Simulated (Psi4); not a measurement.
**Single-point calculation, with input and output: SiHF3**

System: SiHF3, SMILES F[SiH](F)F.
Method: HF/def2-SVP, RHF (Psi4 1.11).

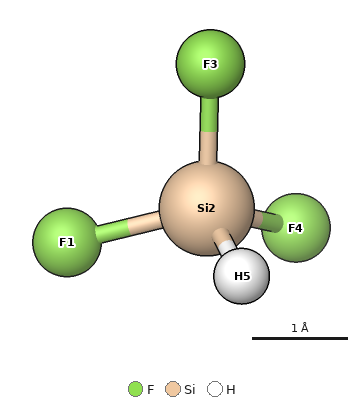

*The input geometry (ball-and-stick view, seen at a tilt; atoms are numbered from 1 in the order of the input).*

### Results in brief

| quantity | value |
| --- | --- |
| outcome | converged |
| total energy | −587.661360 hartree |
| basis functions | 65 |
| HOMO | −16.40 eV |
| LUMO | 5.43 eV |
| dipole moment | 1.80 D |
| hardware | 1 thread of Intel Xeon @ 2.50GHz (Skylake/Cascade Lake), 160 GiB of memory available, shared host |
| wall time | 2.8 s |
| peak memory | 0.2 GiB |

### Input (input.dat)
```
memory 1.6 GB

molecule mol {
  0 1
  F
  Si 1 1.573002
  F 2 1.572886 1 108.25026
  F 2 1.572896 3 108.25417 1 117.13177
  H 2 1.2421 3 110.66609 4 121.43486
  symmetry c1
}

set {
  basis def2-SVP
}

e_tot, wfn = energy("hf", return_wfn=True)
print_variables()
```

Command:
```bash
psi4 -n 1 input.dat output.dat
```

### Log
```
Psi4 1.11 release

   => Loading Basis Set <=

    Name: DEF2-SVP
    Role: ORBITAL
    Keyword: BASIS

         ---------------------------------------------------------
                                   SCF
                              RHF Reference
                        1 Threads,   1525 MiB Core
         ---------------------------------------------------------

  ==> Geometry <==

    Molecular point group: c1
    Full point group: C1

    Geometry (in Angstrom), charge = 0, multiplicity = 1:

       Center              X                  Y                   Z               Mass
    ------------   -----------------  -----------------  -----------------  -----------------
         F            0.282118541450     0.172435639275    -1.448262224154    18.998403162730
         SI           0.282118541450     0.172435639275     0.124739775846    27.976926534650
         F            0.282118541450    -1.321330585309     0.617317521272    18.998403162730
         F           -1.047252288516     0.853666700036     0.617384947449    18.998403162730
         H            1.273740838679     0.778553821811     0.563052881330     1.007825032230

  Running in c1 symmetry.

  Rotational constants: A =      0.24047  B =      0.24046  C =      0.13655 [cm^-1]
  Rotational constants: A =   7209.25198  B =   7208.83676  C =   4093.74170 [MHz]
  Nuclear repulsion =  189.730110666117838

  Charge       = 0
  Multiplicity = 1
  Electrons    = 42
  Nalpha       = 21
  Nbeta        = 21

  ==> Algorithm <==

  SCF Algorithm Type is DF.
  DIIS enabled.
  MOM disabled.
  Fractional occupation disabled.
  Guess Type is SAD.
  Energy threshold   = 1.00e-06
  Density threshold  = 1.00e-06
  Integral threshold = 1.00e-12

  ==> Primary Basis <==

  Basis Set: DEF2-SVP
    Blend: DEF2-SVP
    Number of shells: 29
    Number of basis functions: 65
    Number of Cartesian functions: 69
    Spherical Harmonics?: true
    Max angular momentum: 2

   => Loading Basis Set <=

    Name: (DEF2-SVP AUX)
    Role: JKFIT
    Keyword: DF_BASIS_SCF

  ==> Integral Setup <==

  DFHelper Memory: AOs need 0.014 GiB; user supplied 1.118 GiB.
  SCF_SUBTYPE=INCORE selected. In-core MEM_DF algorithm will be used.
  Using in-core AOs.

  ==> MemDFJK: Density-Fitted J/K Matrices <==

    J tasked:                   Yes
    K tasked:                   Yes
    wK tasked:                   No
    Memory [MiB]:              1144
    Algorithm:                 Core
    Schwarz Cutoff:           1E-12
    Mask sparsity (%):       0.4734
    Fitting Condition:        1E-10

   => Auxiliary Basis Set <=

  Basis Set: (DEF2-SVP AUX)
    Blend: DEF2-UNIVERSAL-JKFIT
    Number of shells: 119
    Number of basis functions: 377
    Number of Cartesian functions: 454
    Spherical Harmonics?: true
    Max angular momentum: 4

  Minimum eigenvalue in the overlap matrix is 2.2292868376E-02.
  Reciprocal condition number of the overlap matrix is 5.9066422194E-03.
    Using symmetric orthogonalization.

  ==> Pre-Iterations <==

  SCF Guess: Superposition of Atomic Densities via on-the-fly atomic UHF (no occupation information).

   -------------------------
    Irrep   Nso     Nmo
   -------------------------
     A         65      65
   -------------------------
    Total      65      65
   -------------------------

  ==> Iterations <==

                           Total Energy        Delta E     RMS |[F,P]|

   @DF-RHF iter SAD:  -586.85841151356715   -5.86858e+02   0.00000e+00
   @DF-RHF iter   1:  -587.58651820312775   -7.28107e-01   6.95250e-03 DIIS/ADIIS
   @DF-RHF iter   2:  -587.63911371497238   -5.25955e-02   4.13304e-03 DIIS/ADIIS
   @DF-RHF iter   3:  -587.66111869098904   -2.20050e-02   3.14547e-04 DIIS/ADIIS
   @DF-RHF iter   4:  -587.66135346574026   -2.34775e-04   4.42755e-05 DIIS
   @DF-RHF iter   5:  -587.66135935136469   -5.88562e-06   1.01645e-05 DIIS
   @DF-RHF iter   6:  -587.66135981928289   -4.67918e-07   2.04323e-06 DIIS
   @DF-RHF iter   7:  -587.66135983910783   -1.98249e-08   2.33834e-07 DIIS
  Energy and wave function converged.

  ==> Post-Iterations <==

    Orbital Energies [Eh]
    ---------------------

    Doubly Occupied:

       1A    -68.882136     2A    -26.310077     3A    -26.310023
       4A    -26.309999     5A     -6.247114     6A     -4.358690
       7A     -4.358688     8A     -4.358558     9A     -1.618740
      10A     -1.587986    11A     -1.587949    12A     -0.839953
      13A     -0.752736    14A     -0.752722    15A     -0.745234
      16A     -0.700573    17A     -0.700572    18A     -0.673107
      19A     -0.673088    20A     -0.656748    21A     -0.602744

    Virtual:

      22A      0.199653    23A      0.199660    24A      0.204454
      25A      0.307044    26A      0.317639    27A      0.558865
      28A      0.583088    29A      0.583100    30A      0.675893
      31A      0.709005    32A      0.709009    33A      1.055113
      34A      1.055168    35A      1.286839    36A      1.465356
      37A      1.465369    38A      1.489382    39A      1.489389
      40A      1.537595    41A      1.544076    42A      1.639331
      43A      1.639342    44A      1.703896    45A      1.777792
      46A      1.777814    47A      2.026420    48A      2.026426
      49A      2.117662    50A      2.545085    51A      3.365795
      52A      3.404165    53A      3.404181    54A      3.412450
      55A      3.412478    56A      3.413740    57A      3.445076
      58A      3.485630    59A      3.485636    60A      3.598285
      61A      3.723152    62A      3.723170    63A      3.870128
      64A      4.015111    65A      4.015165

    Final Occupation by Irrep:
              A
    DOCC [    21 ]
    NA   [    21 ]
    NB   [    21 ]

  @DF-RHF Final Energy:  -587.66135983910783

   => Energetics <=

    Nuclear Repulsion Energy =            189.7301106661178380
    One-Electron Energy =               -1196.7280318482200983
    Two-Electron Energy =                 419.3365613429945142
    Total Energy =                       -587.6613598391077176

Computation Completed

Properties will be evaluated at   0.000000,   0.000000,   0.000000 [a0]

Properties computed using the SCF density matrix

 Multipole Moments:

 ------------------------------------------------------------------------------------
     Multipole            Electronic (a.u.)      Nuclear  (a.u.)        Total (a.u.)
 ------------------------------------------------------------------------------------

 L = 1.  Multiply by 2.5417464519 to convert [e a0] to [Debye]
 Dipole X            :         -1.0897468            1.6558982            0.5661514
 Dipole Y            :         -0.6661090            1.0121346            0.3460256
 Dipole Z            :         -0.4815123            0.7320269            0.2505145
 Magnitude           :                                                    0.7092380

 ------------------------------------------------------------------------------------

	total time  =          1 seconds =       0.02 minutes

  Variable Map:
  ----------------------------------------------------------------------------
  "CURRENT ENERGY"           =>    -587.661359839108
  "CURRENT REFERENCE ENERGY" =>    -587.661359839108
  "DD SOLVATION ENERGY"      =>       0.000000000000
  "HF KINETIC ENERGY"        =>     587.522757895366
  "HF POTENTIAL ENERGY"      =>   -1175.184117734473
  "HF TOTAL ENERGY"          =>    -587.661359839108
  "HF VIRIAL RATIO"          =>       2.000235909064
  "NUCLEAR REPULSION ENERGY" =>     189.730110666118
  "ONE-ELECTRON ENERGY"      =>   -1196.728031848220
  "PCM POLARIZATION ENERGY"  =>       0.000000000000
  "PE ENERGY"                =>       0.000000000000
  "SCF ITERATION ENERGY"     =>    -587.661359839108
  "SCF ITERATIONS"           =>       7.000000000000
  "SCF TOTAL ENERGY"         =>    -587.661359839108
  "TWO-ELECTRON ENERGY"      =>     419.336561342995

  Array Variable Map:
  ----------------------------------------------------------------------------
  "CURRENT DIPOLE"           =>       0.566151366053 ... 0.250514543247 1 by 3
  "SCF DIPOLE"               =>       0.566151366053 ... 0.250514543247 1 by 3
  "SCF TOTAL ENERGIES"       =>    -586.858411513567 ... -587.661359839108 1 by 8

    Psi4 run time: 0:00:01.28
```

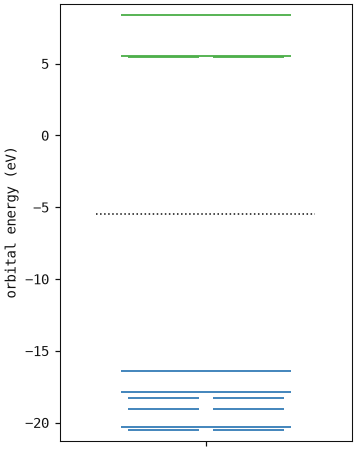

*Orbital energies near the frontier; the dotted line parts filled from empty levels, and levels within 0.02 eV of each other stand side by side.*

Highest filled −16.40 eV, lowest empty 5.43 eV, 21.83 eV apart.
